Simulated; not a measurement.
**Single-point calculation, with input and output: Si**

System: Si (slab, 4 atoms in the cell).
Method: DFT PBE+D3(BJ), scalar-relativistic, plane waves, PAW, PAW set soft_1, no spin polarisation.

Figures and captions count atoms from 1; the log counts them from 0 in places.

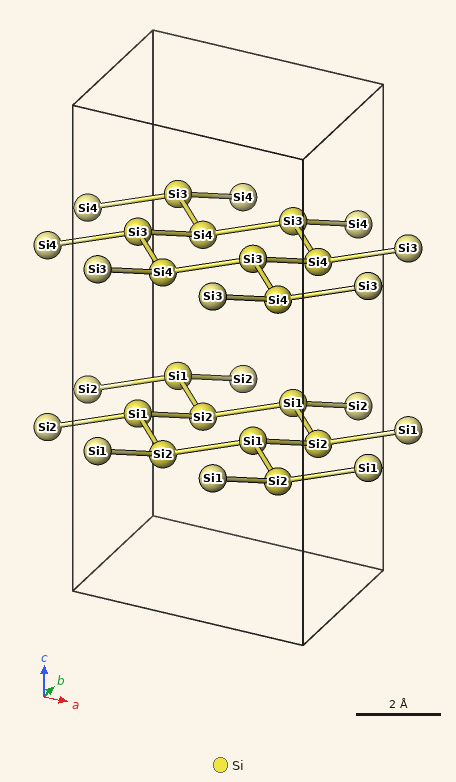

Figure 1. The structure as given in the input (ball-and-stick view of the 2 × 2 repeat of the cell, with the vacuum cut short, seen slightly off an axis; neighbours outside the cell are drawn fainter; atoms are numbered from 1 in the order of the input).

Input:
```yaml
crystal:
  lattice:
    - [3.8475254748, 0.0, 0.0]
    - [-1.9237627374, 3.3320548028, 0.0]
    - [0.0, 0.0, 18.4415958287]
  atoms:
    - { symbol: Si, position: [0.3333333333, 0.6666666667, 0.2695427207] }
    - { symbol: Si, position: [0.6666666667, 0.3333333333, 0.2440135898] }
    - { symbol: Si, position: [0.3333333333, 1.6666666667, 0.5119728204] }
    - { symbol: Si, position: [0.6666666667, 1.3333333333, 0.4864436895] }
basis:
  ecutwfc: 420
kpoints:
  mp_grid: { grid: [9, 9, 1] }
hamiltonian:
  xc: pbe
  pseudopotentials: { kind: paw, paw: { folder: soft_1 } }
  dispersion: d3bj
scf:
  occupations: { method: gaussian, width: 0.1 }
output:
  forces: true
  eigenvalues: true
  write_density: true
  write_potential: true
  elf: true
  volumetric_format: npy
efield:
  axis: 3
  dipole_correction: true
  ramp_width: 0.04
```

Machine: 1 thread of Arm Neoverse N1, 98 GiB of memory available, shared host.

Command:
```bash
dft run input.yaml --threads 1 --pin off --max-ram 3072MiB --backend cpu --events-out ev --progress --plain --runs-dir out
```

Output:
```
Engine: dft, aarch64-unknown-linux-gnu
Pseudopotentials: kind: paw
Pseudopotential: Si, paw, valence charge 4, recommended cutoff 420 eV (normal), [file]
Functional definition: PBE
  parameter kappa = 0.804
  parameter beta = 0.06672455060314922
  exchange = pbe_x(kappa = kappa, mu = beta*pi^2/3)
  correlation = pbe_c(beta = beta)
Crystal: 4 atoms, lattice volume = 236.424 Å³
Basis set: ecut = 420 eV, 4633 PW (Γ), exchange–correlation on 54×54×250 points (8 copies of the dense FFT grid, shifted against one another)
Bands: 12, of which v1, the nominal top of the filled ones, is band 8 counted from 1 (7 counted from 0)
Symmetry: 6 space group operations
k-points: 12 of 81 (time reversal used)
Non-local potential: Si, projectors of the file, l = 0: 2, l = 1: 2, l = 2: 1
PAW form: soft (Blöchl's): semilocal exchange-correlation on the pseudo side does not see the compensation charge
PAW one-centre angular grid: Si, 110 points (default); XC on 64 Gauss nodes
Initial density: superposition of atomic densities (neutral atoms: chi_scale 0, normalization atom)
Initial wavefunctions: pseudopotential atomic-orbital guess
Functional: x = pbe(κ = 0.804, μ = 0.2195149727645171), c = pbe(β = 0.06672455060314922)
SCF iter   1: F=—  HF=-2542.245084 eV  |F-HF|=—  |Δ(HF+E_count)|=         —  Δρ=2.69e-2  dr2=1.88e0  ethr=3.10e-3  p=0.000 e·Å  D=4.11e-8 V/Å  ΔV_dip=-0.00 eV  dr2_dipole=8.69e-8  V_vac-E_F(+/−)=5.89/5.89 eV  ⟨swp⟩=9.0  Hψ=1329  notcnv=0
efield: sawtooth ramp at fractional position 0.8580 (placed from the atoms, in the widest stretch of the axis that holds none; the zero of the levels goes with the place), width 0.0400; the density the first Hamiltonian is built on has a dipole p = 0.000 e·Å; the dipole correction subtracts the counter field D = 4.11e-8 V/Å, which shifts the + side's vacuum level by -0.00 eV against the − side's; the planar-averaged density in the ramp window peaks in size at 8.9e-8 e/Å³
preconditioner: auto → none  [insulator: Δε(μ)=0.612 eV  Ē_g=7.277 eV  σ=0.100 eV  W_gap=1.00  n_scr=10 (ndim 8)  ℏωp=9.7 eV  f_vac=0.467  D(μ)=0.00/eV (n_scr^D=0)  ε∞_Penn≈2.8]
SCF iter   2: F=—  HF=-2541.699139 eV  |F-HF|=—  |Δ(HF+E_count)|=   5.46e-1  Δρ=1.10e-2  dr2=2.35e-1  ethr=3.10e-3  p=0.000 e·Å  D=1.82e-4 V/Å  ΔV_dip=-0.00 eV  dr2_dipole=1.70e-6  V_vac-E_F(+/−)=4.87/4.87 eV  ⟨swp⟩=3.3  Hψ=410  notcnv=0
SCF iter   3: F=—  HF=-2541.679795 eV  |F-HF|=—  |Δ(HF+E_count)|=   1.93e-2  Δρ=3.61e-3  dr2=1.81e-1  ethr=1.47e-3  p=-0.002 e·Å  D=-1.29e-3 V/Å  ΔV_dip=0.02 eV  dr2_dipole=6.84e-5  V_vac-E_F(+/−)=4.93/4.91 eV  ⟨swp⟩=3.6  Hψ=327  notcnv=0
SCF iter   4: F=—  HF=-2541.654974 eV  |F-HF|=—  |Δ(HF+E_count)|=   2.48e-2  Δρ=1.83e-3  dr2=2.81e-2  ethr=1.13e-3  p=0.002 e·Å  D=1.19e-3 V/Å  ΔV_dip=-0.02 eV  dr2_dipole=6.34e-5  V_vac-E_F(+/−)=4.54/4.56 eV  ⟨swp⟩=3.0  Hψ=318  notcnv=0
SCF iter   5: F=—  HF=-2541.651090 eV  |F-HF|=—  |Δ(HF+E_count)|=   3.88e-3  Δρ=4.78e-4  dr2=2.11e-3  ethr=1.76e-4  p=-0.003 e·Å  D=-2.56e-3 V/Å  ΔV_dip=0.05 eV  dr2_dipole=2.81e-4  V_vac-E_F(+/−)=4.68/4.63 eV  ⟨swp⟩=2.2  Hψ=197  notcnv=0
SCF iter   6: F=—  HF=-2541.650796 eV  |F-HF|=—  |Δ(HF+E_count)|=   2.94e-4  Δρ=1.31e-4  dr2=8.58e-5  ethr=1.32e-5  p=0.001 e·Å  D=7.75e-4 V/Å  ΔV_dip=-0.01 eV  dr2_dipole=2.76e-5  V_vac-E_F(+/−)=4.67/4.69 eV  ⟨swp⟩=2.3  Hψ=211  notcnv=0
SCF iter   7: F=—  HF=-2541.650794 eV  |F-HF|=—  |Δ(HF+E_count)|=   1.76e-6  Δρ=6.34e-5  dr2=6.37e-6  ethr=5.36e-7  p=0.000 e·Å  D=1.39e-5 V/Å  ΔV_dip=-0.00 eV  dr2_dipole=9.52e-9  V_vac-E_F(+/−)=4.68/4.68 eV  ⟨swp⟩=2.2  Hψ=226  notcnv=0
SCF iter   8: F=—  HF=-2541.650803 eV  |F-HF|=—  |Δ(HF+E_count)|=   8.58e-6  Δρ=1.96e-5  dr2=8.03e-7  ethr=3.98e-8  p=0.000 e·Å  D=4.16e-5 V/Å  ΔV_dip=-0.00 eV  dr2_dipole=7.63e-8  V_vac-E_F(+/−)=4.67/4.68 eV  ⟨swp⟩=2.5  Hψ=238  notcnv=0
SCF iter   9: F=-2541.650803 eV  HF=-2541.650803 eV  |F-HF|=4.45e-8  |Δ(HF+E_count)|=   7.56e-7  Δρ=3.68e-6  dr2=3.12e-8  ethr=6.25e-10  p=0.000 e·Å  D=1.82e-6 V/Å  ΔV_dip=-0.00 eV  dr2_dipole=9.08e-13  V_vac-E_F(+/−)=4.68/4.68 eV  ⟨swp⟩=14.0  Hψ=1513  notcnv=0
SCF 1 converged in 9 iterations: F = -2541.650803 eV  dr2 = 3.12e-8
  greatest PAW one-centre occupation: 0.644 electrons in one spin orbital (limit 2), on the Si atom at site 3 (counted from 0), in its partial waves of l = 0
```

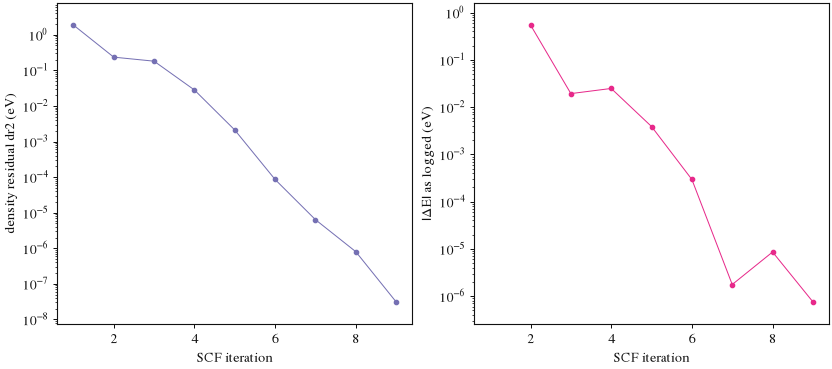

Figure 2. Convergence of the self-consistent field: density residual dr2 and size of the energy change against the SCF iteration. The residual falls at every step.

```
WARN: The output density's exchange-correlation potential varies sharply where the density is thin. Do not read a vacuum level from v_tot or v_xc, or from such a field of the output density. On a cell that repeats whose density bears no net charge and no dipole along the vacuum's axis use v_es (v_loc + v_h of the components); under efield.dipole_correction with no amplitude use v_es + v_field, which holds any external_charges[].barrier, or the levels of the report's work_function block, which leave it out; under a non-zero efield.amplitude the vacuum is tilted and has no level; on a cell that repeats and bears such a dipole with no correction it is tilted too, and efield.dipole_correction with no amplitude gives each side of its ramp a level where efield: is served; in a cell that repeats whose density bears a net charge (total_charge, or a fill off its count) it is curved and has none; of a slab under crystal.periodic whose density bears no net charge use v_es, which has a level on each side, short of where the two are joined; of another it falls or rises all the way out and has none; of a slab beside external_charges read slab_vacuum_level instead, which it has where they leave it neutral. The grid or the basis barely resolves most such structure, and the values can differ between equally converged runs; as a rule a tighter scf.convergence.dr2_threshold does not remove it. Where the density itself ripples (under the LDA too) a higher basis.ecutwfc lessens it. The files hold the spikes' plane waves up to the density's cutoff. Files: v_tot_of_output_density and the like, and their columns of v_z.tsv (output.write_potential); v_xc_of_output_density and the like, and their columns of v_comp_z.tsv (output.write_potential_components). Measured: with its Gaussian average of σ = 0.25 Å subtracted twice, the exchange-correlation potential is over 0.1 eV at 60 of the grid points where the equally averaged density (valence and model cores) is under 1e-3 e/Å³, and 0.175 eV at the most among them, at an averaged density of 2.2e-8 e/Å³. See output.write_potential in the manual, Limitations
SCF converged after 9 iterations
Free energy (F): -2541.650803 eV
Harris-Foulkes:  -2541.650803 eV  (|F-HF|=4.45e-8)
Internal energy: -2541.650803 eV  (E = F + TS)
E sigma→0 (E₀):  -2541.650803 eV
Entropy (-TS):   -0.000001 eV (-0.000 meV/atom)
Fermi energy:    -0.917831 eV
Dipole field:    D = 0.000001 V/Å  (p = 0.000001 e·Å, saw-weighted, corrected)
Work function:   Φ+ = 4.6753 eV   Φ− = 4.6754 eV
Levels:          The Fermi level and band energies are counted from a zero that moves with the ramp; work functions are not
--- Per-component energies (eV) ---
  E_band       = -92.928156
  E_kinetic    = 157.106665
  E_local      = -1978.387516  (includes V_loc(G=0)·N_el)
  E_nonlocal   = 91.950456
  E_hartree    = 914.123613
  E_xc         = -222.282051
  E_vxc        = -185.967203  (∫ρ·V_xc dr)
  E_paw        = -2045.803212  (= ΣΔE_a)
  E_vpaw       = -5.877806  (= ΣTr[D̂ρ^β])
  E_aug_tail   = 0.000156  (compensation charges beyond the density's cutoff)
  E_efield     = 0.000000  (sawtooth field / dipole correction)
  E_vefield    = 0.000000  (∫n·V_field dr)
  E_ewald      = 542.604079
  E_disp       = -0.962993  (pairwise vdW)
  E_smearing   = -0.000001  (= −TS)
  E_closure    = 0.000000  (closes the sum)
  Σ components = -2541.650803   (vs F -2541.650803, Δ=0.00e0)
--- Forces (eV/Å), atoms counted from 1 ---
  atom   1  Si    -0.00000000     0.00000000     0.09093898
  atom   2  Si     0.00000000    -0.00000000     0.01321529
  atom   3  Si    -0.00000000     0.00000000    -0.01322589
  atom   4  Si     0.00000000    -0.00000000    -0.09096227
  max |Σ_I F_I| component: 3.39e-5 eV/Å
--- Band table (eV; the first three rows and the last of 12) ---
  k-point 0: bands = ["-12.0348", "-11.9410", "-4.4836", "-3.6662", "-2.0888", "-2.0888", "-2.0463", "-2.0463", "1.0894", "1.2116", "1.3911", "2.1283"]
  k-point 1: bands = ["-11.8892", "-11.7957", "-4.3701", "-3.6320", "-3.0209", "-3.0022", "-2.3376", "-2.2919", "1.4440", "1.4967", "1.6106", "2.4725"]
  k-point 2: bands = ["-11.4583", "-11.3659", "-4.9164", "-4.8827", "-3.7962", "-3.0315", "-2.8239", "-2.7737", "0.9600", "1.0612", "1.6676", "2.1984"]
  k-point 11: bands = ["-8.7362", "-8.7362", "-8.6524", "-8.6524", "-5.3908", "-5.3039", "-1.2143", "-1.2143", "-0.5399", "-0.5399", "2.6283", "3.6258"]
```

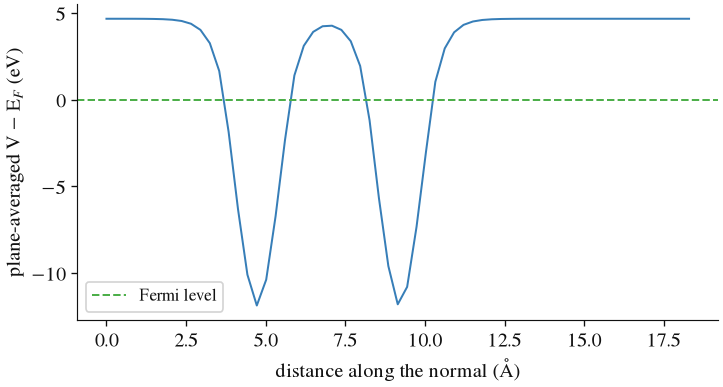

Figure 3. Plane average of the electrostatic potential energy of an electron across the cell, from the Fermi level. The vacuum level lies 4.68 eV above the Fermi level.

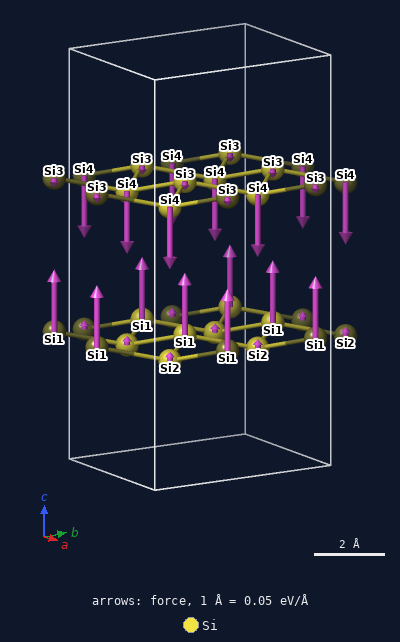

Figure 4. Forces on the atoms as pink arrows (ball-and-stick view of the 2 × 2 repeat of the cell, with the vacuum cut short, seen slightly off an axis; neighbours outside the cell are drawn fainter; atoms are numbered from 1 in the order of the input). The largest act on Si1, Si4 (0.09 eV/Å). The geometry is not a stationary point of this energy.

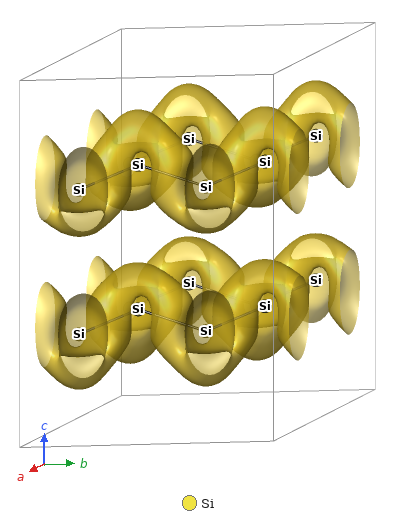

Figure 5. Isosurface of the ELF at 0.7 (yellow), seen slightly off an axis. Only the valence region is drawn (cores and ρ < 0.01 e/Å³ removed). Sticks mark near contacts. The ELF exceeds this value in sheets that run through the cell in two directions, counted in one cell of 4 atoms. Counts are for one cell; the picture repeats the cell along the surface.  Values along the shortest contacts: Si–Si (2.27 Å): the ELF peaks at about 0.95 between the atoms (a shared electron pair). The fields are those of the smooth PAW valence density.

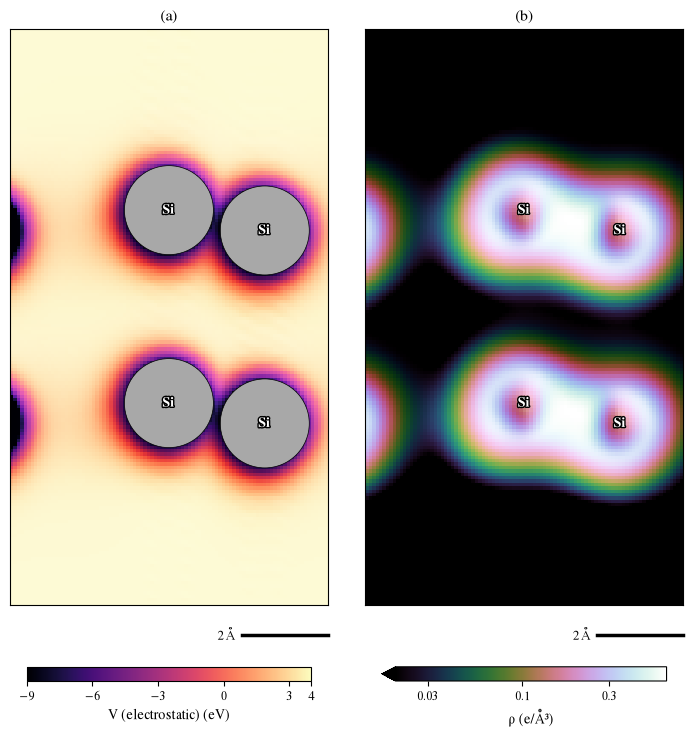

Figure 6. (a) electrostatic potential (local pseudopotential plus Hartree) felt by an electron; (b) valence electron density on the (110) plane of the calculation cell, a cut from vacuum to vacuum. Grey discs, where drawn, cover atomic cores. Atoms in the plane: Si. Si–Si (2.27 Å): ρ at the midpoint is about 0.62 e/Å³, a local maximum along the line. The density dies away to nearly zero in the vacuum.

Key numbers:

- outcome: converged
- electrons treated: 16
- free energy: −2541.6508 eV
- work function, top face: 4.68 eV
- work function, bottom face: 4.68 eV
- Fermi energy: −0.918 eV
- gap on the k-point mesh: 0.60 eV
- work function (upper face): 4.68 eV
- largest force (length of the vector): 0.091 eV/Å
- wall time: 10 s
- peak memory: 0.34 GiB

Remarks:

Warnings of the run: the exchange-correlation potential is rough where the density is thin.
